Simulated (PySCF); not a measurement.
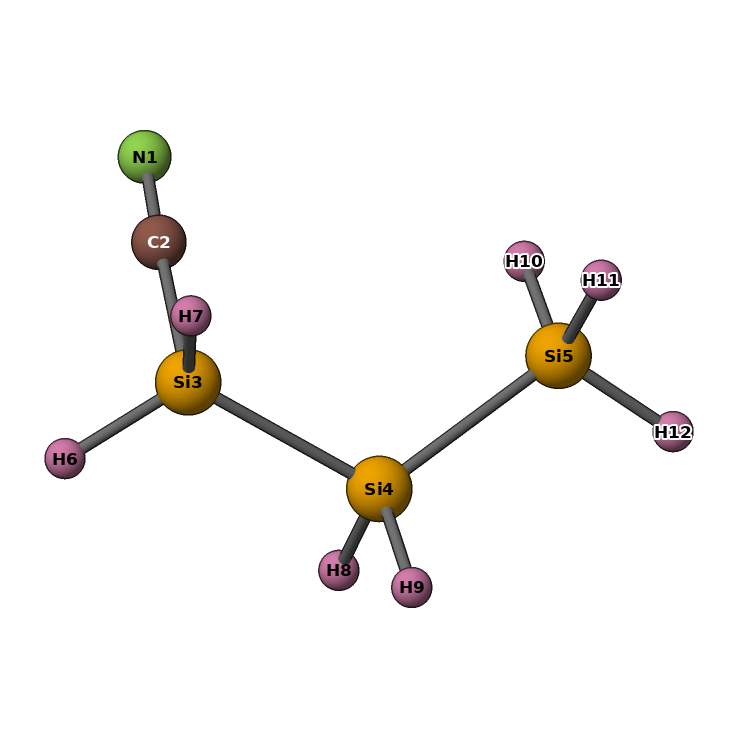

The questions are on isotropic NMR shieldings of the Si atoms. Geometry: an image of a reaction path computed with GFN2-xTB, not a minimum. Properties computed with GIAO PBE0/pcSseg-1 NMR shielding, non-relativistic, gas phase (PySCF 2.14.0).

Give the isotropic NMR shieldings of the Si atoms atom by atom.

```json
{"atom": "Si3", "σ (ppm)": "449.8"}
{"atom": "Si4", "σ (ppm)": "476.9"}
{"atom": "Si5", "σ (ppm)": "464.8"}
```

The PBE0/pcSseg-1 NMR shielding run behind this (12 atoms in its input) took 7.7 s (wall time) on one thread of Intel Xeon 6975P-C, with a peak memory of 0.72 GiB. The host was shared, so the time is rough.
